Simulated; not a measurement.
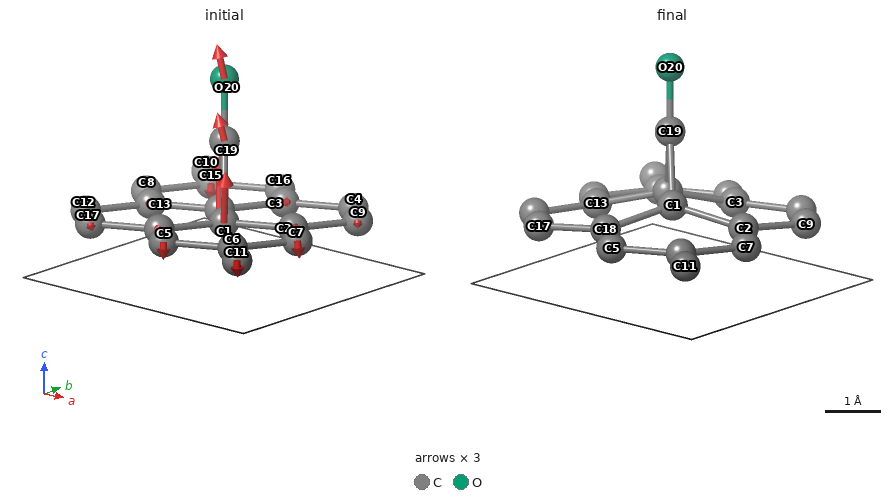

The structure of a slab of composition C19O before (left) and after (right) a relaxation, at one scale. The red arrows give the displacements, 3 times their true length.

A ball-and-stick model of the cell of the calculation, outlined in the plane, without the vacuum (origin shifted), seen from a free direction.

It is CO on graphene monolayer, set down by a guess. The run was meant to prepare an end point of a later path (molecule hop) calculation, from a guessed geometry; whether the relaxed structure still is that end point isn't judged here.

Method: DFT PBE-D3(BJ), scalar-relativistic, plane waves, PAW.

The input:
```yaml
crystal:
  lattice:
    - [7.398, 0.0, 0.0]
    - [-3.699, 6.406856, 0.0]
    - [0.0, 0.0, 11.0]
  atoms:
    - { symbol: C, position: [0.0, 0.0, 0.0909091] }
    - { symbol: C, position: [0.2222222, 0.1111111, 0.0909091] }
    - { symbol: C, position: [0.0, 0.3333333, 0.0909091] }
    - { symbol: C, position: [0.2222222, 0.4444444, 0.0909091] }
    - { symbol: C, position: [0.0, 0.6666667, 0.0909091] }
    - { symbol: C, position: [0.2222222, 0.7777778, 0.0909091] }
    - { symbol: C, position: [0.3333333, 0.0, 0.0909091] }
    - { symbol: C, position: [0.5555556, 0.1111111, 0.0909091] }
    - { symbol: C, position: [0.3333333, 0.3333333, 0.0909091] }
    - { symbol: C, position: [0.5555556, 0.4444444, 0.0909091] }
    - { symbol: C, position: [0.3333333, 0.6666667, 0.0909091] }
    - { symbol: C, position: [0.5555556, 0.7777778, 0.0909091] }
    - { symbol: C, position: [0.6666667, 0.0, 0.0909091] }
    - { symbol: C, position: [0.8888889, 0.1111111, 0.0909091] }
    - { symbol: C, position: [0.6666667, 0.3333333, 0.0909091] }
    - { symbol: C, position: [0.8888889, 0.4444444, 0.0909091] }
    - { symbol: C, position: [0.6666667, 0.6666667, 0.0909091] }
    - { symbol: C, position: [0.8888889, 0.7777778, 0.0909091] }
    - { symbol: C, position: [0.9526964, 0.0601358, 0.2181818] }
    - { symbol: O, position: [0.9526964, 0.0601358, 0.3236364] }
basis:
  ecutwfc: 420.0
kpoints:
  mp_grid: { grid: [2, 2, 1] }
hamiltonian:
  xc: pbe
  dispersion: d3bj
scf:
  occupations: { method: gaussian, width: 0.02 }
  lower_state_search: "off"
relax:
  f_tol: 0.03
  max_steps: 60
  adjacent_minimum: "off"
```

Run as
```bash
dft run input.yaml --threads 1 --pin off --max-ram 3072MiB --backend cpu --events-out ev --progress --plain --runs-dir out
```

**Describe what moved and what it gained.**

C1 moves most relative to the structure's centre: 0.34 Å at 14° to the normal (+c side). By element the largest moves are C 0.34 Å, O 0.22 Å. The cell stays as it was. Among the contacts that change: C1–C14 1.424 → 1.588 Å, C14–C19 1.582 → 1.479 Å, C1–C19 1.561 → 1.476 Å, C13–C14 1.424 → 1.465 Å. Bond angles that change, for instance: C2–C1–C19 101.2° → 115.4°, C3–C14–C19 101.9° → 115.2°, C18–C1–C19 104.3° → 115.4°. Over 7 geometry steps the energy falls by 1.078 eV per cell of the calculation. Largest force component: 3.2 eV/Å at the start, 0.023 eV/Å at the end.

Limits of the set-up: the periodic images lie only 7.4 Å apart, so the values are limited by the cell's size.

The PBE-D3(BJ) relaxation behind this (20 atoms in its input) took 29 s of wall time on one thread of AMD EPYC 9R14 (Zen 4), with a peak memory of 0.68 GiB. The host was shared, so the time is rough. The program was a development build.
